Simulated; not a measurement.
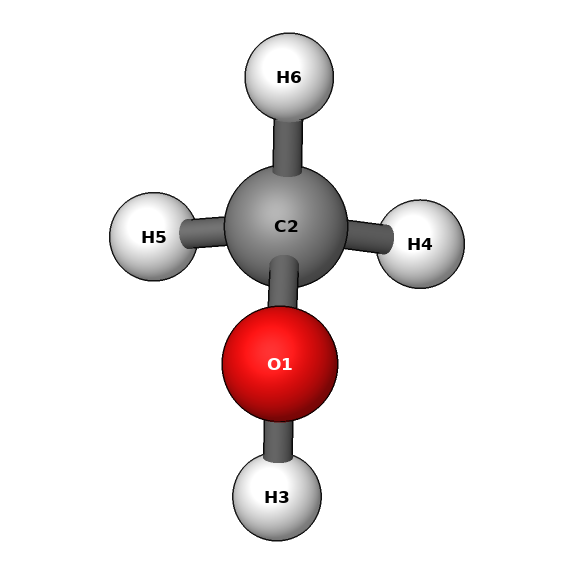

The questions are on Mulliken charges. The geometry was computed by an optimisation with PBE0-D4/def2-TZVP. Level of theory: RKS PBE0-D4/def2-TZVP.

Which atom carries the highest charge (most positive or least negative)?

Answer. H3 (0.31 e).

And the lowest?

Answer. O1 (−0.46 e).

List the Mulliken charges.

```
atom  value (e)
  O1      −0.46
  C2      −0.19
  H3       0.31
  H4       0.11
  H5       0.11
  H6       0.13
```

Mulliken values depend strongly on the basis set and can even reverse the polarity of a bond.

Cost: the PBE0-D4/def2-TZVP vibrational analysis behind this (6 atoms in its input) took 7 s on 4 threads (processor not recorded). The program was a development build.
